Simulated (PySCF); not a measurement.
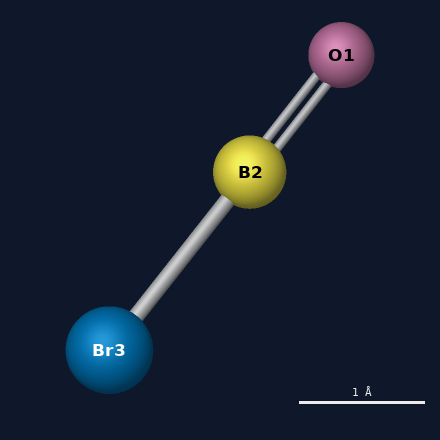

The atoms are numbered. The geometry was computed by an optimisation with PBE0-D3(BJ)/def2-TZVP. No frequency run is at hand to confirm it as a minimum.

Which atoms are bonded, and how long are the bonds?

| bond | length (Å) | order |
| --- | --- | --- |
| O1–B2 | 1.203 | double |
| B2–Br3 | 1.835 | single |

Cost: the PBE0-D3(BJ)/def2-TZVP geometry optimisation behind this (3 atoms in its input) needed 6.3 s of wall time on one thread of AMD EPYC 9R45, with a peak memory of 0.42 GiB. The host was shared with other jobs.
